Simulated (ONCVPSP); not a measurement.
# Run report: W, pseudopotential generation

Tungsten (W, Z = 74), core [Xe], reference valence 4f14 5d4 6s2, valence charge 20. Computed at this level: ONCV potential, PBE, scalar-relativistic, made with ONCVPSP 4.0.1.

### The program's output (extracts)
```
ONCVPSP  (Optimized Norm-Conservinng Vanderbilt PSeudopotential)
scalar-relativistic version 4.0.1

#   n    l    f        energy (Ha)
    1    0    2.00    -2.5540165E+03
    2    0    2.00    -4.4081250E+02
    2    1    6.00    -3.8546869E+02
    3    0    2.00    -1.0152223E+02
    3    1    6.00    -8.5135760E+01
    3    2   10.00    -6.6302367E+01
    4    0    2.00    -2.0944040E+01
    4    1    6.00    -1.5570103E+01
    4    2   10.00    -8.7621447E+00
    5    0    2.00    -2.9058909E+00
    5    1    6.00    -1.5876493E+00
    4    3   14.00    -1.2203271E+00
    5    2    4.00    -1.6464925E-01
    6    0    2.00    -2.0995059E-01

Reference configufation results
  iterations    36
  all-electron total energy (Ha)   -1.61425134D+04

Begin loop to  construct optimized pseudo wave functions
and semi-local pseudopoentials for all angular momenta

   Wellstate for l =  0  n =  7
     eigenvalue =   1.1900
     asymptotic potential =   1.6900
     half-point radius =  3.6687

   Wellstate for l =  0  n =  8
     eigenvalue =   2.5900
     asymptotic potential =   3.0900
     half-point radius =  3.9513

Calculating optimized projector #   1

 for l=   0

    Fraction of norm inside rc  0.169993
    Optimizing pswf for qcut=   2.31 a_B^-1,  ecut=   2.66 Ha
    Residual kinetic energy error=  2.98D-03 Ha

    Energy error per electron        Cutoff
         Ha          eV             Ha
         0.01000     0.27211        2.04
         0.00100     0.02721        3.66
         0.00010     0.00272       11.88
         0.00001     0.00027       42.33

Calculating optimized projector #   2

 for l=   0

    Fraction of norm inside rc  0.227111
    Optimizing pswf for qcut=   2.31 a_B^-1,  ecut=   2.66 Ha
    Residual kinetic energy error=  1.25D-01 Ha

    Energy error per electron        Cutoff
         Ha          eV             Ha
         0.01000     0.27211       15.95
         0.00100     0.02721       33.87
         0.00010     0.00272       39.27
         0.00001     0.00027       52.70

Calculating optimized projector #   3

 for l=   0

    Fraction of norm inside rc  0.131049
    Optimizing pswf for qcut=   2.31 a_B^-1,  ecut=   2.66 Ha
    Residual kinetic energy error=  3.06D-01 Ha

    Energy error per electron        Cutoff
         Ha          eV             Ha
         0.01000     0.27211       16.56
         0.00100     0.02721       46.37
         0.00010     0.00272       54.19
         0.00001     0.00027       79.92

WARNING wellstate: moderately localized bound state found for n= 6 l=  1
WARNING scattering state with energy  0.05000000
WARNING will be used for the first projector

   Wellstate for l =  1  n =  7
     eigenvalue =   0.0500
     asymptotic potential =   0.5500
     half-point radius = 27.0543

   Wellstate for l =  1  n =  9
     eigenvalue =   3.3500
     asymptotic potential =   3.8500
     half-point radius =  4.9473

   Wellstate for l =  1  n = 11
     eigenvalue =   6.6500
     asymptotic potential =   7.1500
     half-point radius =  5.0227

Calculating optimized projector #   1

 for l=   1

    Fraction of norm inside rc  0.057705
    Optimizing pswf for qcut=   2.21 a_B^-1,  ecut=   2.43 Ha
    Residual kinetic energy error=  2.18D-04 Ha

    Energy error per electron        Cutoff
         Ha          eV             Ha
         0.01000     0.27211        0.35
         0.00100     0.02721        1.13
         0.00010     0.00272        3.01
         0.00001     0.00027        6.71

Calculating optimized projector #   2

 for l=   1

    Fraction of norm inside rc  0.213271
    Optimizing pswf for qcut=   2.21 a_B^-1,  ecut=   2.43 Ha
    Residual kinetic energy error=  6.29D-01 Ha

    Energy error per electron        Cutoff
         Ha          eV             Ha
         0.01000     0.27211        8.56
         0.00100     0.02721       10.63
         0.00010     0.00272       17.37
         0.00001     0.00027       37.29

Calculating optimized projector #   3

 for l=   1

    Fraction of norm inside rc  0.141489
    Optimizing pswf for qcut=   2.21 a_B^-1,  ecut=   2.43 Ha
    Residual kinetic energy error=  1.46D+00 Ha

    Energy error per electron        Cutoff
         Ha          eV             Ha
         0.01000     0.27211       12.57
         0.00100     0.02721       13.93
         0.00010     0.00272       15.74
         0.00001     0.00027       22.12

   Wellstate for l =  2  n =  8
     eigenvalue =   2.4354
     asymptotic potential =   2.9354
     half-point radius =  5.0263

Calculating optimized projector #   1

 for l=   2

    Fraction of norm inside rc  0.824633
    Optimizing pswf for qcut=   5.70 a_B^-1,  ecut=  16.27 Ha
    Residual kinetic energy error=  1.61D-07 Ha

    Energy error per electron        Cutoff
         Ha          eV             Ha
         0.01000     0.27211        8.48
         0.00100     0.02721       10.74
         0.00010     0.00272       12.65
         0.00001     0.00027       13.98

Calculating optimized projector #   2

 for l=   2

    Fraction of norm inside rc  0.207718
    Optimizing pswf for qcut=   5.70 a_B^-1,  ecut=  16.27 Ha
    Residual kinetic energy error=  7.65D-06 Ha

    Energy error per electron        Cutoff
         Ha          eV             Ha
         0.01000     0.27211       10.37
         0.00100     0.02721       12.67
         0.00010     0.00272       14.38
         0.00001     0.00027       16.95

Calculating optimized projector #   1

 for l=   3

    Fraction of norm inside rc  0.649476
    Optimizing pswf for qcut=  21.92 a_B^-1,  ecut= 240.26 Ha
    Residual kinetic energy error=  1.88D-03 Ha

    Energy error per electron        Cutoff
         Ha          eV             Ha
         0.01000     0.27211      216.90
         0.00100     0.02721      304.34
         0.00010     0.00272      635.37
         0.00001     0.00027      866.05

Construct Vanderbilt / Kleinmman-Bylander projectors

B matrix Hermiticity error, ll=   0
   1   2    9.1171E-05
   1   3   -1.6688E-04
   2   3    1.1648E-04

  Orthonormal projector coefficients -1.6617E+02  2.3038E+01  1.8509E+00

B matrix Hermiticity error, ll=   1
   1   2   -4.2410E-05
   1   3   -8.2092E-05
   2   3   -1.9423E-04

  Orthonormal projector coefficients  1.7048E+01  2.7235E+00  5.0321E-01

B matrix Hermiticity error, ll=   2
   1   2    1.5844E-04

  Orthonormal projector coefficients  1.0750E+01 -1.0582E+00

Model core correction analysis
  based on d2Exc/dn_idn_j

d2excae - all-electron derivatives

   -2.513205D-02   -2.675293D-03   -8.675690D-04
   -2.675264D-03   -1.789952D-02   -1.296839D-02
   -8.675530D-04   -1.296653D-02   -2.405101D-02

d2excps - pseudofunction derivatives with no core correction

   -5.219647D-02   -3.966484D-03   -3.170609D-04
   -3.966240D-03   -2.766171D-02   -1.550303D-02
   -3.170385D-04   -1.550082D-02   -2.512644D-02

rms 2nd derivative error    9.693793E-03

rmatch, rhocmatch    1.6717    1.1116

Teter function model core charge with specified parameters

d2excps - pseudofunction derivatives with core correction

   -4.963269D-02   -2.768510D-03   -2.485447D-04
   -2.768500D-03   -1.559383D-02   -1.052415D-02
   -2.485412D-04   -1.052373D-02   -1.937137D-02

rms 2nd derivative error    8.434202E-03

Pseudoatom total energy -207.196212

Diagnostic tests using Vanderbilt-Kleinman-Bylander pseudopotentials
  1 or more projectors used as specified by nproj input data

   l    rcore       rmatch      e in        delta e   norm test  slope test

   0   2.1620186   2.2276622  -0.2099506  -0.0000322   0.9999121   1.0002983
   0   2.1620186   2.2276622   1.1900494   0.0000144   1.0001830   1.0001830
   0   2.1620186   2.2276622   2.5900494   0.0000004   1.0002844   1.0002844

   1   3.1141265   3.2086782   0.0500000   0.0000168   1.0000362   1.0000362
   1   3.1141265   3.2086782   3.3500000   0.0001351   1.0000882   1.0000882
   1   3.1141265   3.2086782   6.6500000   0.0000228   1.0001134   1.0001134

   2   2.8639440   2.9508996  -0.1646492  -0.0000005   1.0000453   1.0000487
   2   2.8639440   2.9508996   2.4353508   0.0000011   1.0000752   1.0000752

   3   0.6535266   0.6733691  -1.2203271   0.0003959   1.0000491   0.9999023

 Testing for bound ghosts
   n   l    E NL Schr. Eq   E Basis Diag.   E Cutoff

       0                     -182.433026     55.48  WARNING - GHOST(-)
       0                       -5.014709     55.48  WARNING - GHOST(-)
       0                       -2.702600     55.48  WARNING - GHOST(-)
   1   0       -0.209983       -0.199936     55.48

       1                      -20.761351     15.76  WARNING - GHOST(-)
   2   1       -0.050073       -0.042701     15.76

       2                       -3.168879     31.54  WARNING - GHOST(-)
   3   2       -0.164650       -0.164390     31.54

   4   3       -1.219931       -1.198373    692.64

 Testing for highly-localized positive-energy ghosts
       l    <radius>/rc     E Basis Diag.   E Cutoff

       1        0.289191        3.755995     15.76  WARNING - GHOST(+)

Test configuration 0

   n   l     f        eae           eps        diff
   1   0  2.0000-2554.01648257
   2   0  2.0000 -440.81249975
   2   1  6.0000 -385.46869021
   3   0  2.0000 -101.52222840
   3   1  6.0000  -85.13576036
   3   2 10.0000  -66.30236720
   4   0  2.0000  -20.94403960
   4   1  6.0000  -15.57010256
   4   2 10.0000   -8.76214472
   5   0  2.0000   -2.90589091
   5   1  6.0000   -1.58764932
   4   3 14.0000   -1.22032709   -1.21993115    3.96D-04
   5   2  4.0000   -0.16464925   -0.16464975   -4.98D-07
   6   0  2.0000   -0.20995059   -0.20998277   -3.22D-05

    Total energies and differences
      AE_ref= -1.61425134D+04  AE_tst= -1.61425134D+04  dif=  0.00D+00
      PS_ref= -2.07196212D+02  PS_tst= -2.07196212D+02  dif=  0.00D+00
      PSP excitation error=  0.00D+00

Test configuration 1

   n   l     f        eae           eps        diff
   1   0  2.0000-2554.29339267
   2   0  2.0000 -441.08744223
   2   1  6.0000 -385.74369191
   3   0  2.0000 -101.79738334
   3   1  6.0000  -85.41091876
   3   2 10.0000  -66.57739252
   4   0  2.0000  -21.21929772
   4   1  6.0000  -15.84531711
   4   2 10.0000   -9.03722917
   5   0  2.0000   -3.18114191
   5   1  6.0000   -1.86379527
   4   3 14.0000   -1.49534176   -1.49256575    2.78D-03
   5   2  4.0000   -0.43098130   -0.43456379   -3.58D-03
   6   0  1.0000   -0.44766545   -0.45382513   -6.16D-03

    Total energies and differences
      AE_ref= -1.61425134D+04  AE_tst= -1.61421869D+04  dif=  3.26D-01
      PS_ref= -2.07196212D+02  PS_tst= -2.06867055D+02  dif=  3.29D-01
      PSP excitation error= -2.69D-03

Test configuration 2

   n   l     f        eae           eps        diff
   1   0  2.0000-2554.61257383
   2   0  2.0000 -441.40399517
   2   1  6.0000 -386.06033646
   3   0  2.0000 -102.11383988
   3   1  6.0000  -85.72738216
   3   2 10.0000  -66.89373317
   4   0  2.0000  -21.53583630
   4   1  6.0000  -16.16181158
   4   2 10.0000   -9.35356450
   5   0  2.0000   -3.49679521
   5   1  6.0000   -2.17922323
   4   3 14.0000   -1.81143461   -1.80807014    3.36D-03
   5   2  4.0000   -0.73062511   -0.74139633   -1.08D-02

    Total energies and differences
      AE_ref= -1.61425134D+04  AE_tst= -1.61416107D+04  dif=  9.03D-01
      PS_ref= -2.07196212D+02  PS_tst= -2.06278954D+02  dif=  9.17D-01
      PSP excitation error= -1.46D-02

Test configuration 3

   n   l     f        eae           eps        diff
   1   0  2.0000-2555.09139038
   2   0  2.0000 -441.88462466
   2   1  6.0000 -386.54100199
   3   0  2.0000 -102.59157382
   3   1  6.0000  -86.20512918
   3   2 10.0000  -67.37199265
   4   0  2.0000  -22.01305344
   4   1  6.0000  -16.63916079
   4   2 10.0000   -9.83111873
   5   0  2.0000   -3.96754052
   5   1  6.0000   -2.63955155
   4   3 14.0000   -2.28795387   -2.29858891   -1.06D-02
   5   2  3.0000   -1.14320517   -1.16178373   -1.86D-02

    Total energies and differences
      AE_ref= -1.61425134D+04  AE_tst= -1.61406779D+04  dif=  1.84D+00
      PS_ref= -2.07196212D+02  PS_tst= -2.05331494D+02  dif=  1.86D+00
      PSP excitation error= -2.93D-02

Test configuration 4

   n   l     f        eae           eps        diff
   1   0  2.0000-2554.34883762
   2   0  2.0000 -441.14204551
   2   1  6.0000 -385.79825776
   3   0  2.0000 -101.85221637
   3   1  6.0000  -85.46574453
   3   2 10.0000  -66.63216519
   4   0  2.0000  -21.27427987
   4   1  6.0000  -15.90027097
   4   2 10.0000   -9.09210723
   5   0  2.0000   -3.23605322
   5   1  6.0000   -1.91832383
   4   3 14.0000   -1.55015568   -1.54656503    3.59D-03
   5   2  4.0000   -0.47758823   -0.48227643   -4.69D-03
   6   1  1.0000   -0.27735945   -0.28145040   -4.09D-03

    Total energies and differences
      AE_ref= -1.61425134D+04  AE_tst= -1.61419865D+04  dif=  5.27D-01
      PS_ref= -2.07196212D+02  PS_tst= -2.06664620D+02  dif=  5.32D-01
      PSP excitation error= -4.72D-03
```

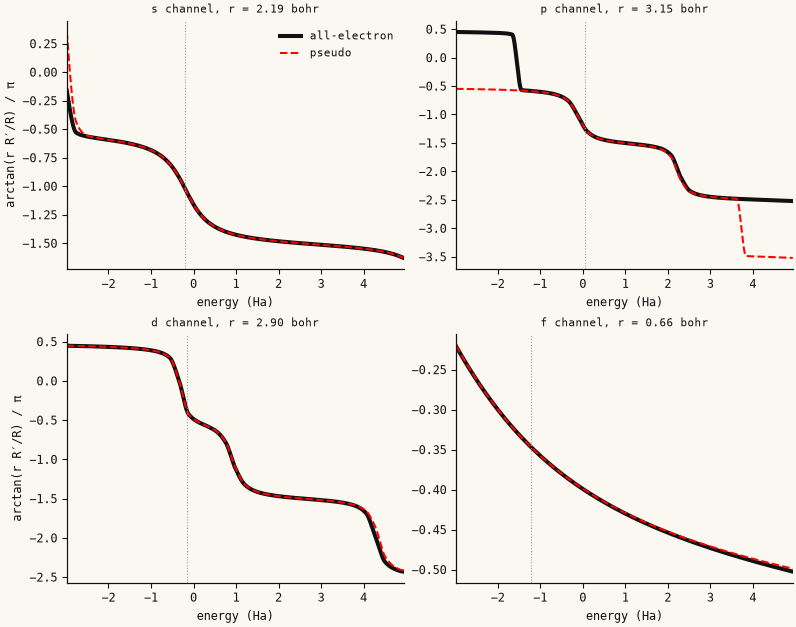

**Figure 1.** Unwrapped phase arctan(r R′/R) in units of π against energy, all-electron (solid) and pseudo (dashed); the pseudo phase is matched to the all-electron one at the reference energy. Here R(r) is the radial function. A near-vertical step is a level narrower than the spacing of the points behind the curves. The dotted line marks the reference energy of the channel.

- Ghost states: Going away from the reference energies, the phases part by more than π/2 in: s at about -3.0 Ha (below its reference energy, pseudo phase higher, at the flagged ghost); p at about 3.7 Ha (above its reference energy, pseudo phase lower, at the flagged ghost); p at about -1.6 Ha (below its reference energy, pseudo phase lower, at the 5p core level, which only the all-electron atom has). Such a step is either a state that only one of the two atoms has or an ordinary level shifted in energy. The separate test gives: GHOST(-) flagged for s at -4964.3 eV, s at -136.5 eV, s at -73.5 eV, p at -564.9 eV, d at -86.2 eV; GHOST(+) flagged for p at 102.2 eV. The other bound ghosts lie below the range of the plot.
- Range over which the phases agree within 0.05 rad: s: from about -2.6 Ha upwards; p: between about -1.5 and 1.9 Ha; d: up to about 4.0 Ha; f: over the whole range drawn.
- First channel to depart above its reference energy: the p channel: its phase error passes 0.05 rad 1.9 Ha above its reference energy, against 4.1 Ha for d.

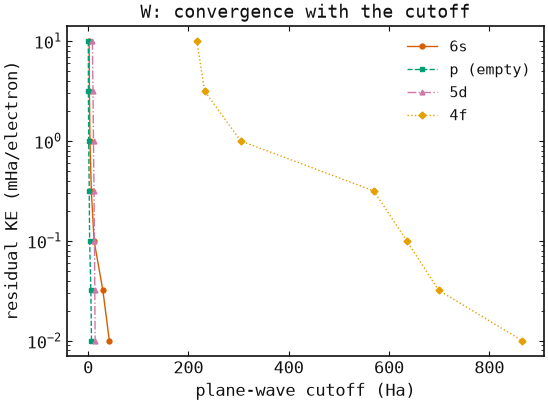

**Figure 2.** Residual kinetic energy of the pseudo-waves (the first of each channel, and further valence shells) beyond the plane-wave cutoff, as the generator prints it.

- Cutoffs for 1 mHa per electron: 4f: 304 Ha; 5d: 11 Ha; 6s: 3.7 Ha; p (empty): 1.1 Ha.
- Hardest wave at 1 mHa per electron: 4f, with rc = 0.65 bohr and qcut = 21.9 1/bohr. The optimisation minimises, but can't always remove, the kinetic energy above qcut²/2 = 239.8 Ha, and a larger rc would as a rule soften the wave at some cost in transferability.
- Cutoffs for the occupied states: 304 Ha for 1 mHa and 635 Ha for 0.1 mHa per electron. The first is set by 4f. The potential isn't sound: its ghost test gives GHOST(-) flagged for s at -4964.3 eV, s at -136.5 eV, s at -73.5 eV, p at -564.9 eV, d at -86.2 eV; GHOST(+) flagged for p at 102.2 eV.

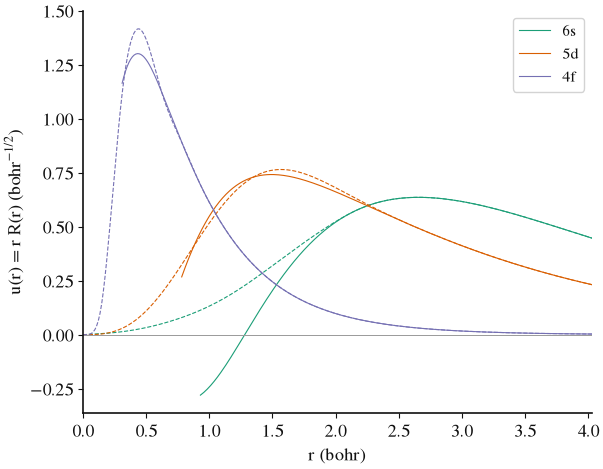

**Figure 3.** Pseudo-waves (dashed) against the all-electron radial functions (solid). The innermost oscillations of some all-electron curves aren't drawn. Reference configuration 4f14 5d4 6s2.

- Matching radii: 6s at 2.15 bohr; 5d at 2.85 bohr; 4f at 0.65 bohr. The curves merge smoothly, so the plot gives these only roughly.
- Nodes of the pseudo-waves: 6s has no node; 5d has no node; 4f has no node.
- Cutoffs needed: 304 Ha (loose) and 635 Ha (tight), as the cutoffs at which the residual kinetic energy of the hardest occupied pseudo-wave falls to 1 and 0.1 mHa per electron.

### Input file
```
# ATOM AND REFERENCE CONFIGURATION
# atsym  z   nc   nv     iexc    psfile
  W 74.00   11    3        4      upf
#
#   n    l    f
    1    0    2.00
    2    0    2.00
    2    1    6.00
    3    0    2.00
    3    1    6.00
    3    2   10.00
    4    0    2.00
    4    1    6.00
    4    2   10.00
    5    0    2.00
    5    1    6.00
    4    3   14.00
    5    2    4.00
    6    0    2.00
#
# PSEUDOPOTENTIAL AND OPTIMIZATION
# lmax
    3
#
#   l,   rc,      ep,       ncon, nbas, qcut
    0    2.15    0.00    3    6    2.30
    1    3.10    0.34    3    5    2.20
    2    2.85    0.00    4    7    5.70
    3    0.65    0.00    4    8   21.90
#
# LOCAL POTENTIAL
# lloc, lpopt,  rc(5),   dvloc0
    4    2    0.45    2.00
#
# VANDERBILT-KLEINMAN-BYLANDER PROJECTORs
# l, nproj, debl
    0    3    1.40
    1    3    3.30
    2    2    2.60
    3    1    3.70
#
# MODEL CORE CHARGE
# icmod, fcfact, rcfact
    3    5.00    1.65
#
# LOG DERIVATIVE ANALYSIS
# epsh1, epsh2, depsh
   -3.00    5.00    0.02
#
# OUTPUT GRID
# rlmax, drl
    6.00    0.01
#
# TEST CONFIGURATIONS
# ncnf
    4
# nvcnf
#   n    l    f
    3
    4    3   14.00
    5    2    4.00
    6    0    1.00
#
    3
    4    3   14.00
    5    2    4.00
    6    0    0.00
#
    3
    4    3   14.00
    5    2    3.00
    6    0    0.00
#
    4
    4    3   14.00
    5    2    4.00
    6    0    0.00
    6    1    1.00
#
```

Launched with:
```bash
oncvpsp.x < W.dat > W.out
```

### Key numbers

- outcome: generated, with a ghost state
- cutoffs needed: 304 Ha and 635 Ha (the cutoffs at which the residual kinetic energy of the hardest occupied pseudo-wave falls to 1 and 0.1 mHa per electron)
- ghost test: GHOST(-) flagged for s at -4964.3 eV, s at -136.5 eV, s at -73.5 eV, p at -564.9 eV, d at -86.2 eV; GHOST(+) flagged for p at 102.2 eV
- largest excitation error: -797 meV (all-electron minus pseudo) for 4f14 5d3 6s0, out of 4 test configurations
- rms error of d²Exc/dni dnj: 9.69 mHa without and 8.43 mHa with the model core
- clearest signs, in the scattering phases, of states that the all-electron atom lacks: p near 3.8 Ha
- range over which the phases arctan(r R′/R) at the test radius agree within 0.05 rad (a looser test near the poles than one of phase shifts): s: from about -2.6 Ha upwards; p: between about -1.5 and 1.9 Ha; d: up to about 4.0 Ha; f: over the whole range computed
- hardware: 1 CPU thread, shared host
- wall time: 11 s

### Remarks

The potential has a bound ghost state, so it can't be used as it stands. An excitation error of 797 meV in its own tests makes this a poorly transferable potential. Warnings of the program, in the generation or the tests: wellstate: moderately localized bound state found for n= 6 l= 1.
